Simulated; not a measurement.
```xyz
3
charge 0, multiplicity 1
O     0.5085    0.5755    2.1650
H     0.9110    0.8824    1.3498
H    -0.1258    1.2555    2.4017
```

Work out the structure from the coordinates.

Formula H2O. This geometry has C2v symmetry. Coordination: 1 O bent.

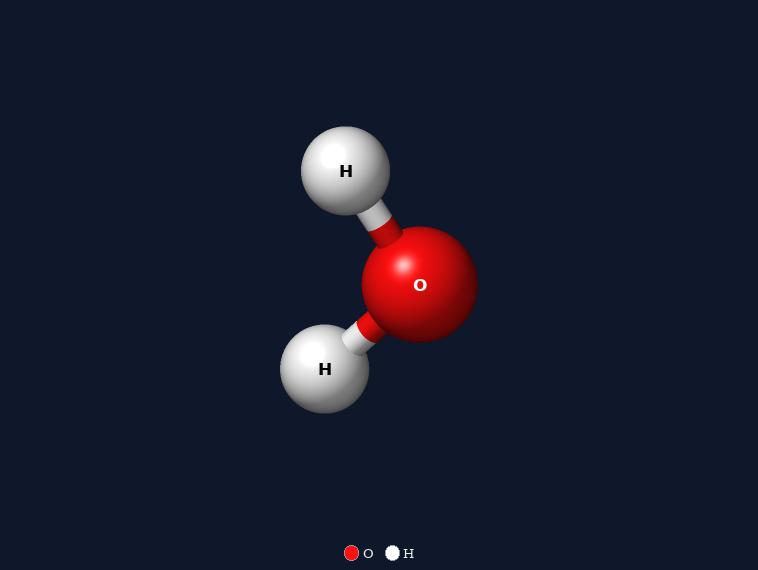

The picture comes from a calculation with the program.

Cost: the CCSD(T)/def2-TZVPP run behind this (3 atoms in its input) took 0.25 s of wall time on 4 threads of Arm Neoverse V1. The host was shared with other jobs. The program was a development build.
